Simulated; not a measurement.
## Single-point calculation of As$_{2}$Se$_{3}$

- system: As$_{2}$Se$_{3}$ (P6/mmm, 5 atoms in the cell)
- method: DFT PBE, scalar-relativistic, plane waves, PAW

The structure was made by a generator, so it may or may not be a known phase. The run did not end well.

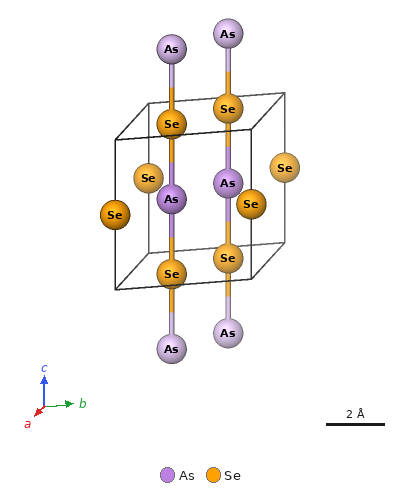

The input geometry (ball-and-stick view of the cell of the calculation, seen slightly off an axis; neighbours outside the cell are drawn fainter).

Input:
```yaml
crystal:
  lattice:
    - [4.9717096643, 0.0, 0.0]
    - [-2.4858548321, 4.3056268695, 0.0]
    - [0.0, 0.0, 5.4390653425]
  atoms:
    - { symbol: As, position: [0.3333333333, 0.6666666667, 0.5] }
    - { symbol: As, position: [0.6666666667, 0.3333333333, 0.5] }
    - { symbol: Se, position: [0.3333333333, 0.6666666667, 0.0] }
    - { symbol: Se, position: [0.6666666667, 0.3333333333, 0.0] }
    - { symbol: Se, position: [0.0, 0.0, 0.5] }
basis:
  ecutwfc: 420
kpoints:
  mp_grid: { grid: [12, 12, 8] }
  band_path:
    path:
      - [[0.0, 0.0, 0.0], [0.5, 0.0, 0.0], [0.33333333, 0.33333333, 0.0], [0.0, 0.0, 0.0], [0.0, 0.0, 0.5], [0.5, 0.0, 0.5], [0.33333333, 0.33333333, 0.5], [0.0, 0.0, 0.5]]
      - [[0.5, 0.0, 0.5], [0.5, 0.0, 0.0]]
      - [[0.33333333, 0.33333333, 0.5], [0.33333333, 0.33333333, 0.0]]
    npoints: 14
hamiltonian:
  xc: pbe
scf:
  occupations: { method: gaussian, width: 0.1 }
  n_extra_bands: 12
output:
  forces: true
  stress: true
  eigenvalues: true
  populations: true
  dos: { projected: true, de: 0.02, nscf_kmesh: { grid: [15, 15, 10] } }
  bader: true
  write_density: true
  write_potential: true
  elf: true
  volumetric_format: npy
```

Launched with:
```bash
dft run input.yaml --threads 1 --pin off --max-ram 2560MiB --backend cpu --events-out ev --progress --plain --runs-dir out
```

Log:
```
scf.n_extra_bands = 12 over 39 filled bands (N_el = 78.0): the run solves 51 bands
Engine: dft, aarch64-unknown-linux-gnu
Pseudopotentials: kind: paw
Pseudopotential: As, paw, valence charge 15, recommended cutoff 420 eV (normal), As.paw
Pseudopotential: Se, paw, valence charge 16, recommended cutoff 420 eV (normal), Se.paw
Functional definition: PBE
  parameter kappa = 0.804
  parameter beta = 0.06672455060314922
  exchange = pbe_x(kappa = kappa, mu = beta*pi^2/3)
  correlation = pbe_c(beta = beta)
Crystal: 5 atoms, lattice volume = 116.430 Å³
Basis set: ecut = 420 eV, 2293 PW (Γ), exchange–correlation on 72×72×80 points (8 copies of the dense FFT grid, shifted against one another)
Bands: 51, of which v1, the nominal top of the filled ones, is band 39 counted from 1 (38 counted from 0)
Symmetry: 24 space group operations
Space group: P6/mmm (ITA 191), of the structure as read, at distance tolerance 4.9e-5 Å
k-points: 95 of 1152
Non-local potential: As, projectors of the file, l = 0: 2, l = 1: 2, l = 2: 3, l = 3: 1
Non-local potential: Se, projectors of the file, l = 0: 2, l = 1: 2, l = 2: 3, l = 3: 1
PAW form: soft (Blöchl's): semilocal exchange-correlation on the pseudo side does not see the compensation charge
PAW one-centre angular grid: As, 590 points (default); XC on 64 Gauss nodes
PAW one-centre angular grid: Se, 590 points (default); XC on 64 Gauss nodes
Initial density: superposition of atomic densities (neutral atoms: chi_scale 0, normalization atom), corrected by the library's trained network
Initial wavefunctions: pseudopotential atomic-orbital guess
Functional: x = pbe(κ = 0.804, μ = 0.2195149727645171), c = pbe(β = 0.06672455060314922)
SCF iter   1: F=—  HF=-26117.971304 eV  |F-HF|=—  |Δ(HF+E_count)|=         —  Δρ=6.35e-3  dr2=1.80e-1  ethr=1.77e-3  ⟨swp⟩=5.8  Hψ=17707  notcnv=0  defer=140
preconditioner: auto → LDOS  [metal: Δε(μ)=0.008 eV  Ē_g=11.236 eV  σ=0.100 eV  W_gap=0.04  n_scr=28 (ndim 8)  ℏωp=18.2 eV  f_vac=0.054  D(μ)=4.07/eV (n_scr^D=22)  β→1.0]
SCF iter   2: F=—  HF=-26117.947577 eV  |F-HF|=—  |Δ(HF+E_count)|=   2.37e-2  Δρ=1.67e-3  dr2=1.01e-2  ethr=2.31e-4  ⟨swp⟩=1.5  Hψ=5767  notcnv=0  defer=371
SCF iter   3: F=—  HF=-26117.946538 eV  |F-HF|=—  |Δ(HF+E_count)|=   1.04e-3  Δρ=4.51e-4  dr2=5.47e-4  ethr=1.30e-5  ⟨swp⟩=2.6  Hψ=8198  notcnv=0  defer=371
SCF iter   4: F=—  HF=-26117.946313 eV  |F-HF|=—  |Δ(HF+E_count)|=   2.25e-4  Δρ=1.51e-4  dr2=3.08e-5  ethr=7.01e-7  ⟨swp⟩=2.0  Hψ=8174  notcnv=0  defer=371
SCF iter   5: F=—  HF=-26117.946263 eV  |F-HF|=—  |Δ(HF+E_count)|=   5.02e-5  Δρ=4.20e-5  dr2=3.42e-6  ethr=3.95e-8  ⟨swp⟩=2.0  Hψ=8170  notcnv=0  defer=371
SCF iter   6: F=—  HF=-26117.946264 eV  |F-HF|=—  |Δ(HF+E_count)|=   1.81e-6  Δρ=1.19e-5  dr2=3.46e-7  ethr=4.39e-9  ⟨swp⟩=2.0  Hψ=8167  notcnv=0  defer=371
SCF iter   7: F=-26117.946264 eV  HF=-26117.946264 eV  |F-HF|=2.14e-8  |Δ(HF+E_count)|=   7.57e-8  Δρ=4.81e-6  dr2=1.66e-8  ethr=1.28e-10  ⟨swp⟩=13.5  Hψ=35953  notcnv=0
SCF 1 converged in 7 iterations: F = -26117.946264 eV  dr2 = 1.66e-8
  greatest PAW one-centre occupation: 1.000 electrons in one spin orbital (limit 2), on the Se atom at site 3 (counted from 0), in its partial waves of l = 2
```

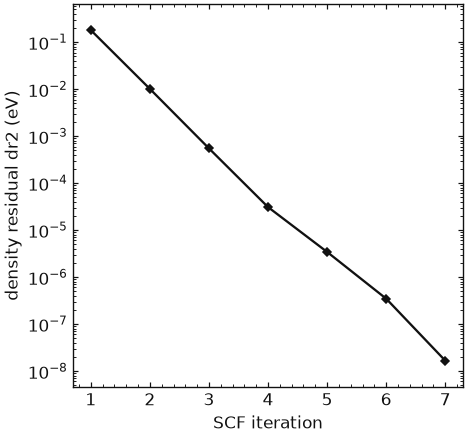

Convergence of the self-consistent field: density residual dr2 against the SCF iteration. The run ended after 7 iterations.

```
NSCF: frozen V_eff on 129 k-points
NSCF: frozen V_eff on 162 k-points
```

Outcome:

| quantity | value |
| --- | --- |
| outcome | stopped at the time limit |
| space group (tolerance 0.01 Å) | P6/mmm (191) |
| hardware | 1 thread of Arm Neoverse N1, 98 GiB of memory available, shared host |
| wall time | 3 min |
| peak memory | 0.83 GiB |

The run was cut off by its time limit, so the output is incomplete.
